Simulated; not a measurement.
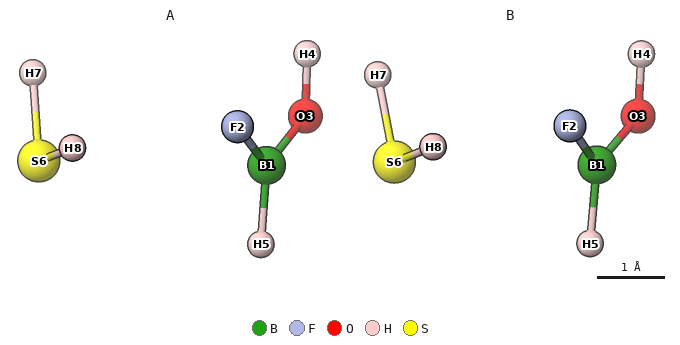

Two geometries of BH4SOF, drawn at one scale. One is the start of a relaxation, the other its converged end. The picture is a ball-and-stick view, seen at a tilt.

Theory: RKS PBE0/def2-SVP. Settings: no spin polarisation; force threshold 0.03 eV/Å; at most 50 steps.

Which of the two is the end point?

Structure A is the relaxed one. The run was meant to prepare an end point of a later path (reaction) calculation, from a guessed geometry; whether the relaxed structure still is that end point isn't judged here. After 6 geometry steps the energy has fallen by 1.31 kcal/mol. The largest force component goes from 0.74 to 0.017 eV/Å. The atom that moves furthest after the best rigid fit is H8 (0.31 Å). By element the largest moves are H 0.31 Å, S 0.24 Å, B 0.15 Å, F 0.12 Å, O 0.11 Å. Among the contacts that change: S6–H8 1.377 → 1.349 Å, B1–F2 1.333 → 1.338 Å. Cost: 17 s on 1 thread of AMD EPYC 7R43 64-Core Processor (Zen 3), with other jobs on the host, peak memory 0.16 GiB.
